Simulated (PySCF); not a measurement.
AlFH2O2 (SMILES [OH][Al]([OH])[F])

Input file:

```
{"job": {"kind": "nmr", "xc": "PBE0", "basis": "pcSseg-2"}, "charge": 0, "multiplicity": 1}
O      1.296008    -0.722454     0.055099
Al    -0.185247     0.004854    -0.310234
O     -0.999767     0.979126     0.798536
F     -0.887559    -0.222464    -1.792003
H      1.784105    -1.281997    -0.550922
H     -0.681067     1.182736     1.678268
```

Launched as:

```sh
OMP_NUM_THREADS=1 python cluster_run.py task.json out
```

Geometry: PBE0-D3(BJ)/def2-SVP.

The calculation used PBE0/pcSseg-2, SCF density, gas phase, non-relativistic in PySCF 2.14.0.

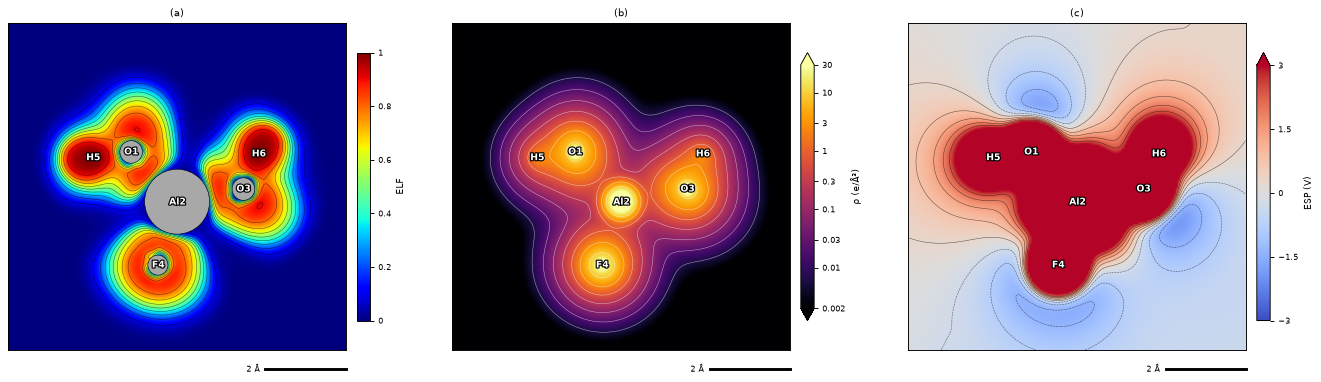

Figure 1. (a) electron localisation function; (b) electron density; (c) molecular electrostatic potential on the molecular plane. Grey discs cover the atomic cores in the ELF map.

What does the map show?

Answer.
- Atoms in the plane: O, Al, F and H.
- Al–F (1.66 Å): the density is about 0.94 e/Å³ at the midpoint; the ELF peaks at about 0.85 in the valence shell of F, 0.5 Å from its nucleus, and is about 0.35 at the midpoint.
- Al–O (1.69 Å): ρ is about 0.96 e/Å³ halfway; the ELF peaks at about 0.85 in the valence shell of O, 0.6 Å from its nucleus, and is about 0.50 at the midpoint.
- O–H (0.96 Å): ρ at the midpoint is about 3.8 e/Å³; the ELF climbs to about 1 towards the hydrogen, as it does in any bond to H (an ordinary covalent bond to hydrogen).
- The ELF also peaks beside F4, O3 and O1, away from the bonds: lone-pair regions.
- In this plane, outside the dense part of the molecule, the potential is most negative (−1.9 V) near O3.

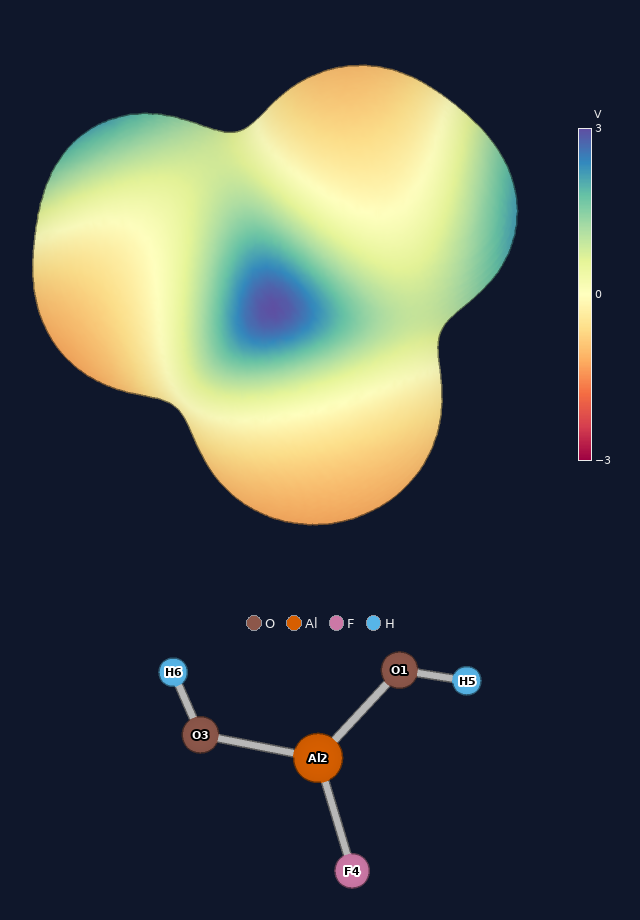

Figure 2. The molecular electrostatic potential painted on the density surface at 0.001 e/bohr³, seen across its widest extent; the colour scale runs from red (negative) to blue (positive). The bare structure is drawn below in the same view.

Which sites attract a positive test charge, and which a negative one?

Answer. A positive charge is drawn to the negative regions and a negative charge to the positive ones. The most negative region (about −1.2 V) lies over O3 and F4, the most positive (about +2.9 V) over Al2.

How polar is the molecule by this calculation?

Answer. Its dipole moment is 1.97 D.

Timing: the PBE0/pcSseg-2 NMR shielding run behind this (6 atoms in its input) took 9 s (wall time) on one thread of Intel Xeon 6975P-C, with a peak memory of 0.72 GiB. The host was shared with other jobs.
